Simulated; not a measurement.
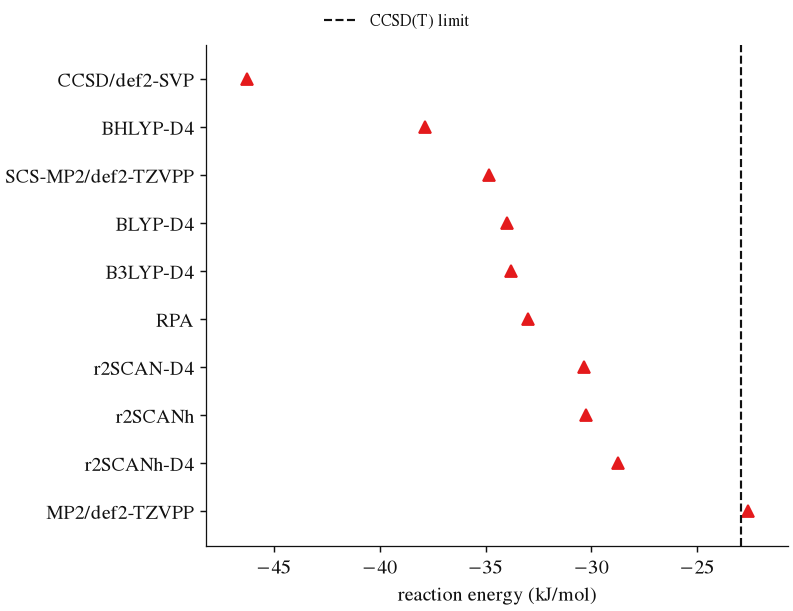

Electronic reaction energy of BGePH₆ ([BH2][GeH2][PH2]) + HF (F) → BGeH₄F ([BH2][GeH2][F]) + PH₃ (P) (SMILES in brackets) at several levels (functionals in def2-TZVPP unless a basis is named), isolated molecules at PBE0-D4 triple-zeta geometries, minima by their frequencies, no zero-point or thermal terms. The line is frozen-core CCSD(T) at the basis limit (MP2 extrapolated from triple and quadruple zeta, plus CCSD(T) less MP2 in a smaller set). RPA holds a correlation term that converges slowly with the basis, so part of the distance to the limit is basis error. No dispersion term is added to r2SCANh. The distance of CCSD/def2-SVP, SCS-MP2/def2-TZVPP and MP2/def2-TZVPP to the limit includes basis error. The limit lies 4.8 kJ/mol from CCSD(T)/def2-TZVPP, so the line itself is uncertain by a part of that.

What do zero-point energy and temperature add?

Zero-point change −2.4 kJ/mol; at 298.15 K and 1 bar the CCSD(T) limit plus thermal terms gives an enthalpy of reaction of −27.9 and a free energy of −27.4 kJ/mol (harmonic PBE0-D4 modes, ideal gas).

Give the values.

| level | kJ/mol | less CCSD(T) limit |
| --- | --- | --- |
| CCSD/def2-SVP | −46.3 | −23.4 |
| BHLYP-D4 | −37.9 | −14.9 |
| SCS-MP2/def2-TZVPP | −34.9 | −11.9 |
| BLYP-D4 | −34.0 | −11.0 |
| B3LYP-D4 | −33.8 | −10.9 |
| RPA | −33.0 | −10.1 |
| r2SCAN-D4 | −30.4 | −7.4 |
| r2SCANh | −30.3 | −7.3 |
| r2SCANh-D4 | −28.8 | −5.8 |
| MP2/def2-TZVPP | −22.6 | 0.3 |
| CCSD(T) limit | −22.9 | 0.0 |

Caveats: no scalar relativity up to krypton; outer-core shells are correlated without core-valence functions, which makes the correlated values less sure.
